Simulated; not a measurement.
**Simulated STM of H-SiC-F chair, 2 layers, AA**

What would an STM show on H-SiC-F chair, 2 layers, AA at several biases?

Main program and level: unnamed code; plane-wave DFT, LDA, built-in PAW, in the first sound run; inputs show where later runs differ.

## (1) Starting point

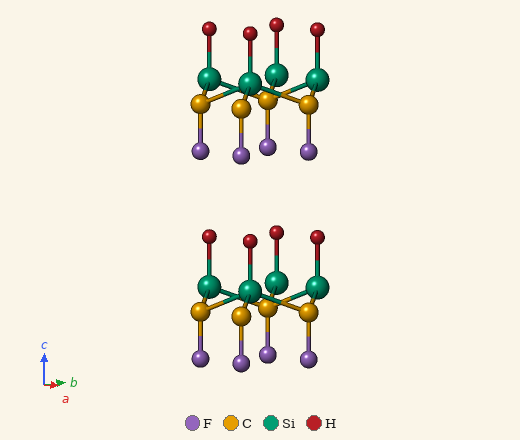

Start, viewed from the side, with the c axis up; fluorine purple, carbon orange, silicon teal, hydrogen red. 2×2×1 cells are drawn.

The cell holds 8 atoms: 2 F, 2 C, 2 Si and 2 H. Cell: a = 3.086 Å, b = 3.086 Å, c = 49.447 Å, α = 90.0°, β = 90.0°, γ = 120.0°. Vacuum lies along c.

## (2) Relaxing the slab

The starting cell is a guess, so the in-plane lattice and the atoms are relaxed first, with the slab cut off from its images along the normal.

input.yaml

```yaml
crystal:
  lattice:
    - [3.0855, 0.0, 0.0]
    - [-1.54275, 2.6721213834, 0.0]
    - [0.0, 0.0, 49.4466666688]
  atoms:
    - { symbol: F, position: [0.6666666667, 0.3333333333, 0.4064985843] }
    - { symbol: C, position: [0.6666666667, 0.3333333333, 0.4333962518] }
    - { symbol: Si, position: [0.3333333333, 0.6666666667, 0.4460024268] }
    - { symbol: H, position: [0.3333333333, 0.6666666667, 0.4747202373] }
    - { symbol: F, position: [0.6666666667, 0.3333333333, 0.5252797627] }
    - { symbol: C, position: [0.6666666667, 0.3333333333, 0.5521774302] }
    - { symbol: Si, position: [0.3333333333, 0.6666666667, 0.5647836052] }
    - { symbol: H, position: [0.3333333333, 0.6666666667, 0.5935014157] }
  periodic: [true, true, false]
kpoints:
  mp_grid: { grid: [10, 10, 1] }
hamiltonian:
  xc: lda
scf:
  occupations: { method: fermi_dirac, width: 0.05 }
  convergence: { dr2_threshold: 1.0e-09 }
relax:
  f_tol: 0.015
  max_steps: 90
  cell: {}
output:
  write_potential: true
  write_density: true
  volumetric_format: npy
```

Started as:

```console
$ dft run input.yaml --threads 2 --pin off --max-ram 3072MiB --backend cpu --events-out ev --progress --plain --runs-dir out
```

Numbers of over 12 decimals in the logs are rounded to 6 here.

The log of the run:

```text
Warning: relax.cell: scf.convergence.dr2_threshold = 1e-9 eV is looser than the 2.15962793847e-10 eV advised for a relaxation that steers and ends on the stress (1e-10 eV for each atom of the cell: 8, times the square of relax.cell.stress_2d_tol = 0.05 N/m over 19.2 Å (the atoms' height at the walk's start and 5 Å past either face), 2.598e-2 GPa, over a crystal's default 0.05). What an SCF threshold leaves in a stress goes as its square root, and in the free energy as the threshold itself, and one threshold admits the most on a small cell: [figures from the program's tests cut] Set scf.convergence.dr2_threshold to 2.15962793847e-10 eV or tighter. [rest of the remark cut]
Engine: dft, aarch64-unknown-linux-gnu
Pseudopotentials: kind: paw
Pseudopotential: F, paw, valence charge 7, recommended cutoff 420 eV (normal), F.paw
Pseudopotential: C, paw, valence charge 4, recommended cutoff 420 eV (normal), C.paw
Pseudopotential: Si, paw, valence charge 4, recommended cutoff 420 eV (normal), Si.paw
Pseudopotential: H, paw, valence charge 1, recommended cutoff 420 eV (normal), H.paw
Functional definition: SPW92
  exchange = slater_x
  correlation = pw_c
Crystal: 8 atoms, lattice volume = 407.679 Å³
Basis set: ecut = 420 eV, 7917 PW (Γ)
Bands: 24, of which v1, the nominal top of the filled ones, is band 16 counted from 1 (15 counted from 0)
Symmetry: 6 space group operations
Space group: P3m1 (ITA 156), of the structure as read, at distance tolerance 7.4e-5 Å
k-points: 14 of 100 (time reversal used)
Non-local potential: F, projectors of the file, l = 0: 2, l = 1: 2, l = 2: 1
Non-local potential: C, projectors of the file, l = 0: 2, l = 1: 2, l = 2: 1
Non-local potential: Si, projectors of the file, l = 0: 2, l = 1: 2, l = 2: 2
Non-local potential: H, projectors of the file, l = 0: 2, l = 1: 1
PAW form: soft (Blöchl's): semilocal exchange-correlation on the pseudo side does not see the compensation charge
PAW frozen core: F, regenerated for the run's functional, and the local potential with it (the file was generated under x = pbe(κ = 0.804, μ = 0.219515), c = pbe(β = 0.066725))
PAW frozen core: C, regenerated for the run's functional, and the local potential with it (the file was generated under x = pbe(κ = 0.804, μ = 0.219515), c = pbe(β = 0.066725))
PAW frozen core: Si, regenerated for the run's functional, and the local potential with it (the file was generated under x = pbe(κ = 0.804, μ = 0.219515), c = pbe(β = 0.066725))
PAW one-centre angular grid: F, 110 points (default); XC on 64 Gauss nodes
PAW one-centre angular grid: C, 110 points (default); XC on 64 Gauss nodes
PAW one-centre angular grid: Si, 110 points (default); XC on 64 Gauss nodes
PAW one-centre angular grid: H, 110 points (default); XC on 64 Gauss nodes
Initial density: superposition of atomic densities (neutral atoms: chi_scale 0, normalization atom), corrected by the library's trained network
Initial wavefunctions: pseudopotential atomic-orbital guess
Functional: x = slater, c = lda
SCF iter   1: F=—  HF=-3319.128505 eV  |F-HF|=—  |Δ(HF+E_count)|=         —  Δρ=5.07e-3  dr2=3.80e-1  ethr=1.77e-3  ⟨swp⟩=13.3  Hψ=2984  notcnv=0  defer=6
preconditioner: auto → Resta (q_TF=auto, 1.785 Å⁻¹)  ε∞=1.6  [insulator: Δε(μ)=1.988 eV  Ē_g=12.093 eV  σ=0.050 eV  W_gap=1.00  n_scr=28 (ndim 8)  ℏωp=9.7 eV  f_vac=0.758  D(μ)=0.00/eV (n_scr^D=0)  ε∞_Penn≈1.6  vacuum switching on, ρ_ref=1.1e-2 e/Å³]
SCF iter   2: F=—  HF=-3319.040494 eV  |F-HF|=—  |Δ(HF+E_count)|=   8.80e-2  Δρ=4.53e-3  dr2=1.02e-1  ethr=1.19e-3  ⟨swp⟩=4.1  Hψ=787  notcnv=0  defer=41
SCF iter   3: F=—  HF=-3319.021704 eV  |F-HF|=—  |Δ(HF+E_count)|=   1.88e-2  Δρ=1.43e-3  dr2=1.44e-2  ethr=3.19e-4  ⟨swp⟩=4.5  Hψ=845  notcnv=0  defer=36
SCF iter   4: F=—  HF=-3319.017697 eV  |F-HF|=—  |Δ(HF+E_count)|=   4.01e-3  Δρ=6.01e-4  dr2=1.53e-3  ethr=4.50e-5  ⟨swp⟩=3.3  Hψ=622  notcnv=0  defer=36
SCF iter   5: F=—  HF=-3319.017267 eV  |F-HF|=—  |Δ(HF+E_count)|=   4.30e-4  Δρ=1.57e-4  dr2=1.04e-4  ethr=4.78e-6  ⟨swp⟩=3.4  Hψ=781  notcnv=0  defer=34
SCF iter   6: F=—  HF=-3319.017266 eV  |F-HF|=—  |Δ(HF+E_count)|=   1.85e-6  Δρ=7.53e-5  dr2=2.74e-5  ethr=3.25e-7  ⟨swp⟩=3.4  Hψ=696  notcnv=0  defer=34
SCF iter   7: F=—  HF=-3319.017259 eV  |F-HF|=—  |Δ(HF+E_count)|=   6.46e-6  Δρ=2.02e-5  dr2=1.30e-6  ethr=8.57e-8  ⟨swp⟩=3.1  Hψ=533  notcnv=0  defer=34
SCF iter   8: F=—  HF=-3319.017279 eV  |F-HF|=—  |Δ(HF+E_count)|=   1.96e-5  Δρ=6.15e-6  dr2=1.07e-7  ethr=4.07e-9  ⟨swp⟩=2.9  Hψ=635  notcnv=0  defer=34
SCF iter   9: F=—  HF=-3319.017279 eV  |F-HF|=—  |Δ(HF+E_count)|=   5.06e-8  Δρ=1.34e-6  dr2=8.91e-9  ethr=3.35e-10  ⟨swp⟩=3.0  Hψ=618  notcnv=0  defer=34
SCF iter  10: F=-3319.017279 eV  HF=-3319.017279 eV  |F-HF|=1.77e-10  |Δ(HF+E_count)|=   2.32e-9  Δρ=4.13e-7  dr2=4.53e-10  ethr=3.13e-12  ⟨swp⟩=11.9  Hψ=2516  notcnv=0
SCF 1 converged in 10 iterations: F = -3319.017279 eV  dr2 = 4.53e-10
  greatest PAW one-centre occupation: 0.928 electrons in one spin orbital (limit 2), on the F atom at site 4 (counted from 0), in its partial waves of l = 0
relax step   1: F+E_penalty+E_count = -3319.01727880 eV  Δ(F+E_penalty+E_count) = +0.000e0 eV  max|allowed force component| = 2.761e0 eV/Å  Δτ_max = 0.0000 Å  P = +2.137 N/m  Ω = 407.679 Å³  fix = [c, alpha, beta]  reactions: c +0.000 N/m  (10 SCF iters, accepted)
Crystal: 8 atoms, lattice volume = 409.438 Å³
Basis set: ecut = 420 eV, 7953 PW (Γ)
Initial density: handed on by an earlier stage of this run
Initial wavefunctions: those handed on with the density
iter 1 solved again at ethr=1.92e-3 eV; its pass at ethr=3.10e-3 eV (dr2=6.15e-1 eV) is discarded
SCF iter   1: F=—  HF=-3319.430095 eV  |F-HF|=—  |Δ(HF+E_count)|=         —  Δρ=2.18e-2  dr2=6.32e-1  ethr=1.92e-3  ⟨swp⟩=2.1  Hψ=2554  notcnv=0
preconditioner: auto → Resta (q_TF=auto, 1.784 Å⁻¹)  ε∞=1.7  [insulator: Δε(μ)=0.407 eV  Ē_g=11.351 eV  σ=0.050 eV  W_gap=0.96  n_scr=28 (ndim 8)  ℏωp=9.7 eV  f_vac=0.764  D(μ)=0.02/eV (n_scr^D=0)  ε∞_Penn≈1.7  vacuum switching on, ρ_ref=9.3e-3 e/Å³]
SCF iter   2: F=—  HF=-3319.280389 eV  |F-HF|=—  |Δ(HF+E_count)|=   1.50e-1  Δρ=9.25e-3  dr2=9.92e-2  ethr=1.92e-3  ⟨swp⟩=4.4  Hψ=1010  notcnv=0  defer=10
preconditioner: auto → LDOS  [insulator: Δε(μ)=0.292 eV  Ē_g=11.129 eV  σ=0.050 eV  W_gap=0.89  n_scr=28 (ndim 8)  ℏωp=9.7 eV  f_vac=0.764  D(μ)=0.06/eV (n_scr^D=2)  ε∞_Penn≈1.8  β→1.0]
SCF iter   3: F=—  HF=-3319.285532 eV  |F-HF|=—  |Δ(HF+E_count)|=   5.14e-3  Δρ=3.16e-3  dr2=9.60e-2  ethr=3.10e-4  ⟨swp⟩=4.8  Hψ=920  notcnv=0  defer=37
[...]
relax step   4: F+E_penalty+E_count = -3319.33042034 eV  Δ(F+E_penalty+E_count) = -4.165e-3 eV  max|allowed force component| = 1.060e-1 eV/Å  Δτ_max = 0.0493 Å  P = -0.501 N/m  Ω = 414.261 Å³  energy of the carried Pulay correction = -6.269e-3 eV  fix = [c, alpha, beta]  reactions: c -0.000 N/m  (10 SCF iters, accepted)
[...]
relax step   5: F+E_penalty+E_count = -3319.33198883 eV  Δ(F+E_penalty+E_count) = -1.568e-3 eV  max|allowed force component| = 1.249e-2 eV/Å  Δτ_max = 0.0063 Å  P = -0.078 N/m  Ω = 413.298 Å³  energy of the carried Pulay correction = -5.359e-3 eV  fix = [c, alpha, beta]  reactions: c -0.000 N/m  (8 SCF iters, accepted)
[...]
relax step   6: F+E_penalty+E_count = -3319.33214595 eV  Δ(F+E_penalty+E_count) = -1.571e-4 eV  max|allowed force component| = 1.853e-3 eV/Å  Δτ_max = 0.0023 Å  P = -0.006 N/m  Ω = 413.149 Å³  energy of the carried Pulay correction = -5.217e-3 eV  fix = [c, alpha, beta]  reactions: c -0.000 N/m  (7 SCF iters, accepted)
[...]
relax step   7: F+E_penalty+E_count = -3319.33753243 eV  Δ(F+E_penalty+E_count) = -5.386e-3 eV  max|allowed force component| = 2.252e-3 eV/Å  Δτ_max = 0.0000 Å  P = +0.124 N/m  Ω = 413.149 Å³  fix = [c, alpha, beta]  reactions: c +0.000 N/m  stress off target by 1.24e-1 N/m on what of the cell is left free  SCF on the basis re-selected at this cell (its energy is not comparable with the rows above)  (6 SCF iters)
[...]
relax step   8: F+E_penalty+E_count = -3319.33724476 eV  Δ(F+E_penalty+E_count) = +2.877e-4 eV  max|allowed force component| = 1.448e-3 eV/Å  Δτ_max = 0.0015 Å  P = +0.004 N/m  Ω = 413.480 Å³  energy of the carried Pulay correction = -3.149e-4 eV  fix = [c, alpha, beta]  reactions: c +0.000 N/m  (7 SCF iters, accepted)
iter 1 solved again at ethr=2.94e-7 eV; its pass at ethr=3.10e-3 eV (dr2=9.41e-5 eV) is discarded
SCF iter   1: F=—  HF=-3319.337316 eV  |F-HF|=—  |Δ(HF+E_count)|=         —  Δρ=1.49e-5  dr2=3.00e-8  ethr=2.94e-7  ⟨swp⟩=5.8  Hψ=4507  notcnv=0
eigensolver tolerance schedule: the retry pair's looser diagonalisation over-reported the residual by 3141.45 of it (diagonalisation noise at 0.42 of the residual, at the tolerance the schedule requests for it); recorded, not acted on — ethr = c·dr2/N_el stays at c = 1.0e-1
preconditioner: auto → LDOS  [insulator: Δε(μ)=0.211 eV  Ē_g=11.110 eV  σ=0.050 eV  W_gap=0.77  n_scr=28 (ndim 8)  ℏωp=9.7 eV  f_vac=0.767  D(μ)=0.11/eV (n_scr^D=2)  ε∞_Penn≈1.8  β→1.0]
SCF iter   2: F=—  HF=-3319.337569 eV  |F-HF|=—  |Δ(HF+E_count)|=   2.52e-4  Δρ=3.00e-6  dr2=3.45e-8  ethr=9.36e-11  ⟨swp⟩=4.9  Hψ=1183  notcnv=0  defer=1
SCF iter   3: F=—  HF=-3319.337569 eV  |F-HF|=—  |Δ(HF+E_count)|=   3.47e-9  Δρ=2.24e-6  dr2=2.39e-8  ethr=9.36e-11  ⟨swp⟩=2.2  Hψ=570  notcnv=0  defer=1
SCF iter   4: F=—  HF=-3319.337568 eV  |F-HF|=—  |Δ(HF+E_count)|=   4.09e-7  Δρ=9.44e-7  dr2=2.64e-9  ethr=7.48e-11  ⟨swp⟩=2.8  Hψ=535  notcnv=0  defer=1
SCF iter   5: F=-3319.337569 eV  HF=-3319.337569 eV  |F-HF|=4.98e-8  |Δ(HF+E_count)|=   3.58e-7  Δρ=1.33e-7  dr2=9.36e-11  ethr=3.13e-12  ⟨swp⟩=17.0  Hψ=3242  notcnv=0
SCF 9 converged in 5 iterations: F = -3319.337569 eV  dr2 = 9.36e-11
relax step   9: F+E_penalty+E_count = -3319.33756876 eV  Δ(F+E_penalty+E_count) = -3.240e-4 eV  max|allowed force component| = 1.488e-3 eV/Å  Δτ_max = 0.0000 Å  P = +0.008 N/m  Ω = 413.480 Å³  fix = [c, alpha, beta]  reactions: c +0.000 N/m  stress off target by 7.55e-3 N/m on what of the cell is left free  SCF on the basis re-selected at this cell (its energy is not comparable with the rows above)  (5 SCF iters)
basis re-selected at this cell: Δ(F+E_penalty+E_count) = -3.240e-4 eV, ΔP = +0.004 N/m vs the last step (what re-selecting the basis moved, of the pressure what is left beyond the Pulay correction that the steps carried, after the strain that the cell walked since its last selection, with what the two solves' SCF thresholds leave and, on support functions, any second-order correction that the steps lacked; it is no m [...]
WARN: The output density's exchange-correlation potential varies sharply where the density is thin. Do not read a vacuum level from v_tot or v_xc, or from such a field of the output density. On a cell that repeats whose density bears no net charge and no dipole along the vacuum's axis use v_es (v_loc + v_h of the components); under efield.dipole_correction with no amplitude use v_es + v_field, which holds any externa [...]
SCF converged after 5 iterations
Free energy (F): -3319.337569 eV
Harris-Foulkes:  -3319.337569 eV  (|F-HF|=4.98e-8)
Internal energy: -3319.336486 eV  (E = F + TS)
E sigma→0 (E₀):  -3319.337027 eV
Entropy (-TS):   -0.001083 eV (-0.135 meV/atom)
Fermi energy:    -5.167052 eV
--- Per-component energies (eV) ---
  E_band       = -460.152983
  E_kinetic    = 700.160775
  E_local      = -101434.095408  (includes V_loc(G=0)·N_el)
  E_nonlocal   = 264.006397
  E_hartree    = 50300.753835
  E_xc         = -377.645720
  E_vxc        = -436.556040  (∫ρ·V_xc dr)
  E_paw        = -1531.171848  (= ΣΔE_a)
  E_vpaw       = -155.177198  (= ΣTr[D̂ρ^β])
  E_aug_tail   = 0.001671  (compensation charges beyond the density's cutoff)
  E_ewald      = 48758.132982
  E_core_change = 0.520830  (= ΣΔE_core)
  E_smearing   = -0.001083  (= −TS)
  E_closure    = 0.000000  (closes the sum)
  Σ components = -3319.337569   (vs F -3319.337569, Δ=0.00e0)
--- Forces (eV/Å), atoms counted from 1 ---
  atom   1  F     -0.00000000    -0.00000000     0.00012108
  atom   2  C     -0.00000000     0.00000000    -0.00027698
  atom   3  Si     0.00000000    -0.00000000     0.00152769
  atom   4  H      0.00000000     0.00000000    -0.00112956
  atom   5  F     -0.00000000    -0.00000000    -0.00017140
  atom   6  C     -0.00000000    -0.00000000     0.00028176
  atom   7  Si     0.00000000    -0.00000000     0.00092065
  atom   8  H     -0.00000000    -0.00000000    -0.00095957
  max |Σ_I F_I| component: 3.14e-4 eV/Å
--- 2D stress c σ (N/m, compression-positive) ---
        0.007547      -0.000000      -0.000000
       -0.000000       0.007547      -0.000000
       -0.000000      -0.000000       0.000000
  P = ½ c Tr σ = 0.0075 N/m
--- Band table (eV; the first three rows and the last of 14) ---
  k-point 0: bands = [... 12 lower, -7.6297, -7.6297, -5.2950, -5.2950, -5.0841, -3.0043, -2.6553, -2.2085, ... 4 higher]
  k-point 1: bands = [... 12 lower, -8.2251, -7.7952, -5.8922, -5.4603, -4.7307, -2.7944, -2.2800, -2.0016, ... 4 higher]
  k-point 2: bands = [... 12 lower, -9.1999, -8.1606, -6.9631, -5.8248, -4.1773, -2.5692, -1.8180, -1.5212, ... 4 higher]
  k-point 13: bands = [... 12 lower, -10.0011, -9.5216, -8.2910, -7.2118, -3.1791, -2.3485, -0.8276, -0.1385, ... 4 higher]
  the weakly bound empty levels are not read free of the cell's end (no_gap_told)
--- Relaxed structure (7 steps of the walk, 7 accepted, 2 SCFs on fresh bases) ---
  F+E_penalty+E_count = -3319.33756876 eV   max|allowed force component| = 1.488e-3 eV/Å   (the final SCF, on the basis selected at the relaxed cell)
  cell:  # Å, volume = 413.4798 Å³
    - [3.107373, 0.0, 0]
    - [-1.553686, 2.691064, 0]
    - [0, 0, 49.4466666688]
  atoms:
    - { symbol: F, position: [0.666667, 0.333333, 0.409954] }
    - { symbol: C, position: [0.666667, 0.333333, 0.438286] }
    - { symbol: Si, position: [0.333333, 0.666667, 0.450310] }
    - { symbol: H, position: [0.333333, 0.666667, 0.480675] }
    - { symbol: F, position: [0.666667, 0.333333, 0.519415] }
    - { symbol: C, position: [0.666667, 0.333333, 0.547817] }
    - { symbol: Si, position: [0.333333, 0.666667, 0.559772] }
    - { symbol: H, position: [0.333333, 0.666667, 0.590130] }
```

The job ended after 2.3 min (2 threads of Arm Neoverse N1, shared host; peak memory 0.55 GiB; 4.3 min of CPU time).

The steps of the relaxation:

```tsv
step	energy less that of the first step (eV)	largest force component (eV/Å)	volume (Å³)
1	0.0000	2.7608	407.68
2	-0.2486	1.3026	409.44
3	-0.3090	0.3672	414.46
4	-0.3131	0.1060	414.26
5	-0.3147	0.0125	413.30
6	-0.3149	0.0019	413.15
7*	-0.3203	0.0023	413.15
8	-0.3200	0.0014	413.48
9*	-0.3203	0.0015	413.48
```

Relaxation steps marked * repeat the geometry before them on a plane-wave basis chosen anew for their cell, so energy and pressure can jump there.

Forces are held to the 6 operations that the run works with; a distortion that breaks them can't arise in this run.

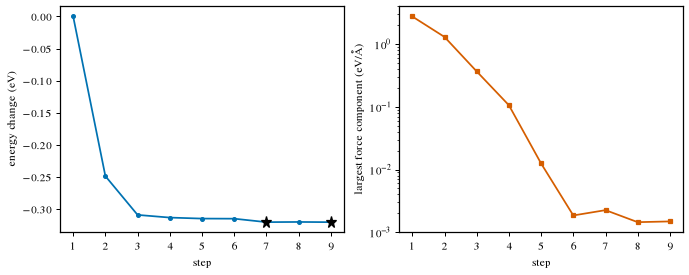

Energy and largest force along the relaxation. Stars mark steps on a basis chosen anew.

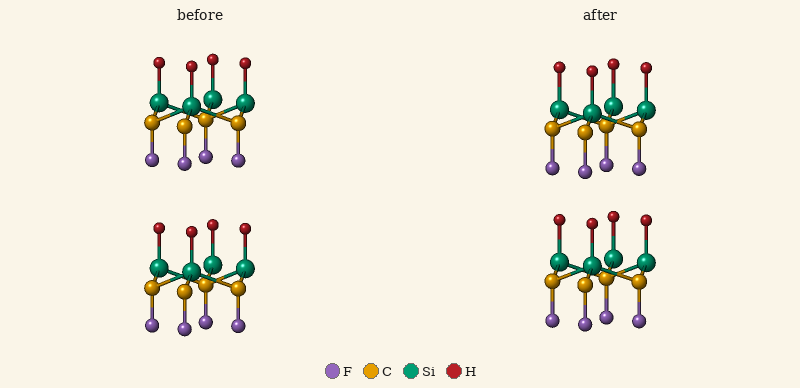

Before and after, at one scale.

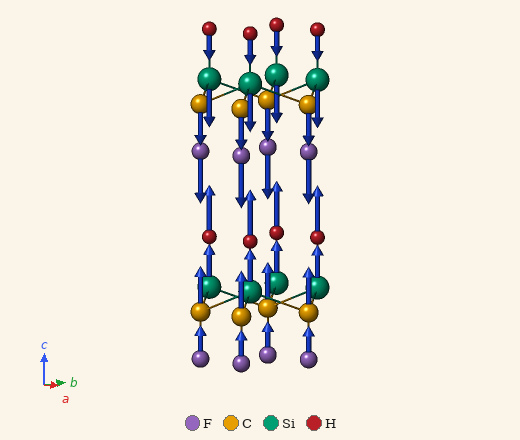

Displacements in the relaxation, exaggerated, measured against the changing cell; the longest in the cell stands for 0.29 Å. 2×2×1 cells are drawn.

```tsv
cell as run	before	after	change
a (Å)	3.086	3.107	+0.7 %
b (Å)	3.086	3.107	+0.7 %
```

The atoms that moved most (Å, along periodic axes as changes of fractional coordinates times the final cell, across vacuum about the mean position):

```tsv
atom	dx	dy	dz	length
H4	0.000	0.000	0.294	0.294
F5	0.000	0.000	-0.290	0.290
Si7	0.000	0.000	-0.248	0.248
C2	0.000	0.000	0.242	0.242
C6	0.000	0.000	-0.216	0.216
Si3	0.000	0.000	0.213	0.213
F1	0.000	0.000	0.171	0.171
H8	0.000	0.000	-0.167	0.167
```

Final coordinates:

```cif
data_structure
_symmetry_space_group_name_H-M 'P 1'
_symmetry_Int_Tables_number 1
_cell_length_a 3.1074
_cell_length_b 3.1074
_cell_length_c 49.4467
_cell_angle_alpha 90.000
_cell_angle_beta 90.000
_cell_angle_gamma 120.000
_cell_volume 413.48
loop_
_atom_site_label
_atom_site_type_symbol
_atom_site_fract_x
_atom_site_fract_y
_atom_site_fract_z
_atom_site_occupancy
F1 F 0.66667 0.33333 0.40995 1
C2 C 0.66667 0.33333 0.43829 1
Si3 Si 0.33333 0.66667 0.45031 1
H4 H 0.33333 0.66667 0.48068 1
F5 F 0.66667 0.33333 0.51941 1
C6 C 0.66667 0.33333 0.54782 1
Si7 Si 0.33333 0.66667 0.55977 1
H8 H 0.33333 0.66667 0.59013 1
```

This step gave:

- energy at zero smearing: -3319.3370 eV

The lattice constant a goes from 3.086 to 3.107 Å.

(Part 1 of 3 ends here.)

[Logs are printed without paths, hosts, clocks, repeated set-up lines and the standing remarks that a program may print on its own settings, such as how far it seeks lower states.]

[Hosts, paths, dates, database ids (printed as entryN), source tags and the programs' standing remarks are cut or masked in the printed files.]
